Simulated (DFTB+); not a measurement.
## Geometry relaxation of CH$_{2}$AlClO$_{2}$

CH$_{2}$AlClO$_{2}$, computed with GFN2-xTB, R-SCC, dispersion built in (DFTB+ 25.1).

The geometry comes from this level: GFN2-xTB.

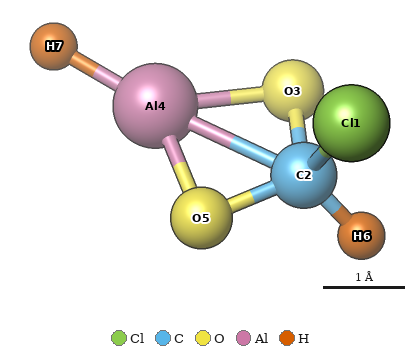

Figure 1. The structure as given in the input (ball-and-stick view, seen at a tilt; atoms are numbered from 1 in the order of the input). Sticks mark near contacts. Bond lengths as drawn: Al–C 2.14 Å, Al–H 1.48 Å, Al–O 1.73 Å, C–Cl 1.77 Å, C–H 1.09 Å and C–O 1.39 Å.

Summary:

```json
{"quantity": "outcome", "value": "converged"}
{"quantity": "Mermin free energy", "value": "−16.990211 hartree"}
{"quantity": "basis functions", "value": "32"}
{"quantity": "largest force", "value": "0.002 eV/Å"}
{"quantity": "HOMO", "value": "−11.92 eV"}
{"quantity": "LUMO", "value": "−7.89 eV"}
{"quantity": "dipole moment", "value": "3.09 D"}
{"quantity": "hardware", "value": "1 thread of Intel Xeon (Sapphire Rapids), 32 GiB of memory available, shared host"}
{"quantity": "peak memory", "value": "0.073 GiB"}
```

Settings noted for this run: gtol.

Input file (dftb_in.hsd):
```
Geometry = GenFormat {
  <<< "geo.gen"
}
Driver = GeometryOptimisation {
  Optimiser = Rational {}
  MaxSteps = 200
  Convergence = {
    GradElem = 0.0001
  }
  AppendGeometries = Yes
}
Hamiltonian = xTB {
  Method = "GFN2-xTB"
  Charge = 0
  SCCTolerance = 1e-08
}
Analysis = {
  PrintForces = Yes
}
Options = {
  WriteResultsTag = Yes
}
ParserOptions = {
  ParserVersion = 14
}
```

File geo.gen:
```
7 C
Cl C O Al H
   1  1     -0.202590     -1.775900      1.202720
   2  2      0.114610     -0.073240      0.832650
   3  3     -1.014630      0.472020      0.234330
   4  4     -0.099850      0.426840     -1.234760
   5  3      1.138470     -0.003260     -0.104140
   6  5      0.371930      0.426900      1.766700
   7  5     -0.307940      0.526630     -2.697490
```

Command:
```bash
dftb+ > output.log
```

The program's output:
```
|  DFTB+ development version (commit: a23bfb2)

Reading input file 'dftb_in.hsd'
Parser version: 14

--------------------------------------------------------------------------------

Processed input in HSD format written to 'dftb_pin.hsd'

Starting initialization...
--------------------------------------------------------------------------------
OpenMP threads:              1
Chosen random seed:          249802224
Current stacksize:           unlimited
Mode:                        Geometry optimisation relaxation
Self consistent charges:     Yes
SCC-tolerance:                 0.100000E-07
Max. scc iterations:                    100
Shell resolved Hubbard:      Yes
Spin polarisation:           No
Nr. of up electrons:            14.000000
Nr. of down electrons:          14.000000
Periodic boundaries:         No
Electronic solver:           Relatively robust
Mixer:                       Broyden mixer
Mixing parameter:                  0.200000
Nr. of chrg. vec. in memory:            100
Max. SCC-cycles:                        100
Max. nr. of geometry steps:             200
tblite library version:      0.3.0
-> parametrization:          GFN2-xTB
-> repulsion:                Yes
-> dispersion:               Yes
-> halogen bonding:          No
-> electrostatics:           Yes
   -> isotropic:             Yes
   -> anisotropic:           Yes
   -> third-order:           Yes
Electronic temperature:              0.950045E-03 H      0.258520E-01 eV
Initial charges:             Set automatically (system chrg:   0.000E+00)
Included shells:            Cl:  s, p, d
                             C:  s, p
                             O:  s, p
                            Al:  s, p, d
                             H:  s
Extra options:
                             Mulliken analysis
                             Force calculation
Force type                   original

--------------------------------------------------------------------------------

***  Geometry step: 0

 iSCC Total electronic   Diff electronic      SCC error
    1   -0.16694400E+02    0.00000000E+00    0.19270065E+01
    2   -0.16920324E+02   -0.16694400E+02    0.19316871E+01
    3   -0.17038065E+02   -0.22592351E+00    0.11237838E+01
    4   -0.17032198E+02   -0.11774148E+00    0.76145725E+00
    5   -0.17046844E+02    0.58670519E-02    0.24060931E+00
    6   -0.17054147E+02   -0.14645892E-01    0.47372527E-01
    7   -0.17054833E+02   -0.73024589E-02    0.71857773E-01
    8   -0.17055530E+02   -0.68620313E-03    0.35815487E-01
    9   -0.17055565E+02   -0.69666664E-03    0.48763905E-01
   10   -0.17055719E+02   -0.35727537E-04    0.18625390E-01
   11   -0.17056109E+02   -0.15385666E-03    0.24678054E-01
   12   -0.17056174E+02   -0.38929097E-03    0.18668077E-01
   13   -0.17056190E+02   -0.65737776E-04    0.11398178E-01
   14   -0.17056201E+02   -0.16097753E-04    0.16042233E-02
   15   -0.17056201E+02   -0.10284750E-04    0.50669224E-03
   16   -0.17056200E+02   -0.12576417E-06    0.20381603E-03
   17   -0.17056199E+02    0.10520445E-05    0.94670580E-04
   18   -0.17056199E+02    0.52984584E-06    0.51606746E-04
   19   -0.17056199E+02   -0.87959709E-07    0.90089249E-04
   20   -0.17056199E+02    0.28881237E-06    0.44313502E-04
   21   -0.17056199E+02   -0.62742995E-07    0.45929913E-05
   22   -0.17056199E+02   -0.78239189E-07    0.29978938E-05
   23   -0.17056199E+02    0.27948996E-07    0.20411106E-05
   24   -0.17056199E+02   -0.19400723E-07    0.26517652E-06
   25   -0.17056199E+02   -0.29578828E-09    0.20214671E-06
   26   -0.17056199E+02    0.18034996E-09    0.24526974E-08

Total Energy:                      -16.9902111155 H         -462.3272 eV
Extrapolated to 0K:                -16.9902111155 H         -462.3272 eV
Total Mermin free energy:          -16.9902111155 H         -462.3272 eV
Force related energy:              -16.9902111155 H         -462.3272 eV

total energy  -1.6990211E+01 H       energy change -1.6990211E+01 H
gradient norm  4.5682703E-04 H/a0    max. gradient  3.2022797E-04 H/a0
step length    0.0000000E+00 a0      max. step      0.0000000E+00 a0

--------------------------------------------------------------------------------

***  Geometry step: 1

 iSCC Total electronic   Diff electronic      SCC error
    1   -0.17056167E+02    0.00000000E+00    0.41278315E-03
    2   -0.17056167E+02    0.31822245E-04    0.34171928E-03
    3   -0.17056165E+02    0.53936320E-06    0.11376697E-03
    4   -0.17056164E+02    0.21704297E-05    0.46146094E-04
    5   -0.17056164E+02    0.35483531E-06    0.26172663E-04
    6   -0.17056165E+02   -0.14476775E-06    0.20536547E-04
    7   -0.17056165E+02   -0.22825344E-06    0.11191057E-04
    8   -0.17056165E+02   -0.29006224E-06    0.45894062E-05
    9   -0.17056165E+02   -0.15996179E-06    0.22919720E-05
   10   -0.17056165E+02   -0.34876312E-07    0.66542806E-06
   11   -0.17056165E+02   -0.20972678E-07    0.20056626E-06
   12   -0.17056165E+02   -0.13837074E-08    0.16510698E-06
   13   -0.17056165E+02    0.10790302E-09    0.10008746E-06
   14   -0.17056165E+02   -0.64279604E-09    0.15095467E-07
   15   -0.17056165E+02   -0.94952313E-09    0.52047437E-08

Total Energy:                      -16.9902112810 H         -462.3272 eV
Extrapolated to 0K:                -16.9902112810 H         -462.3272 eV
Total Mermin free energy:          -16.9902112810 H         -462.3272 eV
Force related energy:              -16.9902112810 H         -462.3272 eV

total energy  -1.6990211E+01 H       energy change -1.6557936E-07 H
gradient norm  2.7516331E-04 H/a0    max. gradient  1.9213664E-04 H/a0
step length    4.5682703E-04 a0      max. step      3.2022797E-04 a0

--------------------------------------------------------------------------------

***  Geometry step: 2

 iSCC Total electronic   Diff electronic      SCC error
    1   -0.17056118E+02    0.00000000E+00    0.77286583E-03
    2   -0.17056117E+02    0.47587827E-04    0.62528860E-03
    3   -0.17056114E+02    0.66845731E-06    0.18857802E-03
    4   -0.17056114E+02    0.28090317E-05    0.64853058E-04
    5   -0.17056114E+02    0.51188259E-06    0.38480901E-04
    6   -0.17056114E+02   -0.32964374E-06    0.30359111E-04
    7   -0.17056115E+02   -0.32711707E-06    0.16304119E-04
    8   -0.17056115E+02   -0.43736901E-06    0.79266318E-05
    9   -0.17056115E+02   -0.20410929E-06    0.47472476E-05
   10   -0.17056115E+02   -0.55796960E-07    0.11342758E-05
   11   -0.17056115E+02   -0.54443088E-07    0.21001522E-06
   12   -0.17056115E+02   -0.76889393E-08    0.17565693E-06
   13   -0.17056115E+02    0.52462212E-09    0.11328154E-06
   14   -0.17056115E+02   -0.12303403E-09    0.40795687E-07
   15   -0.17056115E+02   -0.78566131E-09    0.77268694E-08

Total Energy:                      -16.9902113856 H         -462.3272 eV
Extrapolated to 0K:                -16.9902113856 H         -462.3272 eV
Total Mermin free energy:          -16.9902113856 H         -462.3272 eV
Force related energy:              -16.9902113856 H         -462.3272 eV

total energy  -1.6990211E+01 H       energy change -1.0459819E-07 H
gradient norm  1.0092195E-04 H/a0    max. gradient  4.6959826E-05 H/a0
step length    7.0287437E-04 a0      max. step      5.2252633E-04 a0

Geometry converged

--------------------------------------------------------------------------------
--------------------------------------------------------------------------------
SCC                                    +       0.03 ( 78.4%)       0.09 ( 91.8%)
--------------------------------------------------------------------------------
Missing                                +       0.01 ( 21.6%)       0.01 (  8.2%)
Total                                  =       0.04 (100.0%)       0.10 (100.0%)
--------------------------------------------------------------------------------
```

Trajectory as extended XYZ (Å, eV, eV/Å), 3 frames, from step=0 to step=2:
```
7
Properties=species:S:1:pos:R:3 step=0 energy=-462.32720
Cl   -0.2026   -1.7759    1.2027
C     0.1146   -0.0732    0.8327
O    -1.0146    0.4720    0.2343
Al   -0.0998    0.4268   -1.2348
O     1.1385   -0.0033   -0.1041
H     0.3719    0.4269    1.7667
H    -0.3079    0.5266   -2.6975
7
Properties=species:S:1:pos:R:3 step=1 energy=-462.32720
Cl   -0.2026   -1.7759    1.2027
C     0.1146   -0.0734    0.8327
O    -1.0147    0.4721    0.2343
Al   -0.0998    0.4268   -1.2347
O     1.1385   -0.0032   -0.1042
H     0.3720    0.4270    1.7668
H    -0.3080    0.5266   -2.6976
7
Properties=species:S:1:pos:R:3 step=2 energy=-462.32720
Cl   -0.2026   -1.7759    1.2027
C     0.1146   -0.0737    0.8327
O    -1.0147    0.4721    0.2343
Al   -0.0999    0.4269   -1.2347
O     1.1386   -0.0031   -0.1042
H     0.3720    0.4271    1.7668
H    -0.3080    0.5266   -2.6977
```

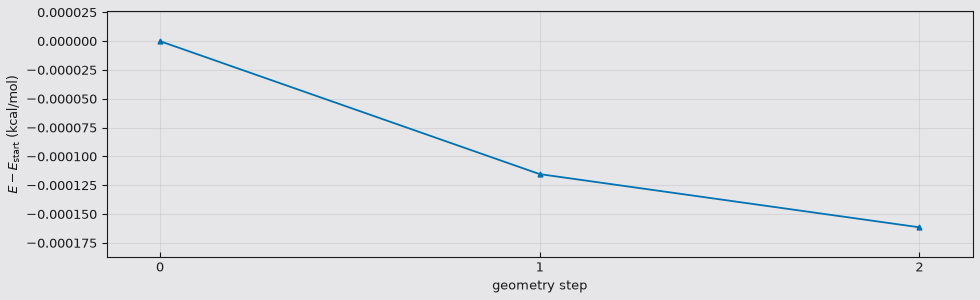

Figure 2. Progress of the relaxation, step by step (steps are counted from 0). The energy falls by next to nothing (0.0 kcal/mol) in 2 geometry steps. No atom moves by more than 0.005 Å after the best rigid fit.

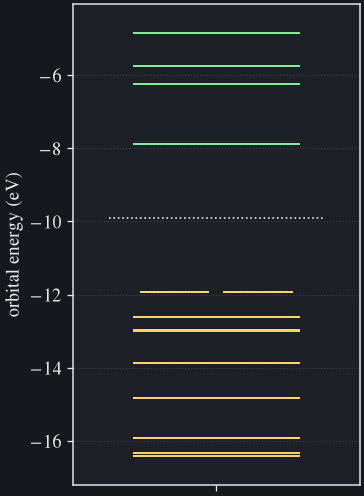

Figure 3. Orbital energies near the frontier; the dotted line parts filled from empty levels, and levels within 0.02 eV of each other stand side by side. Highest filled −11.92 eV, lowest empty −7.89 eV, 4.03 eV apart.

The DFTB+ run behind this (7 atoms in its input) took 0.14 s of wall time on one thread of Intel Xeon Platinum 8488C (Sapphire Rapids). The machine was shared with other jobs.
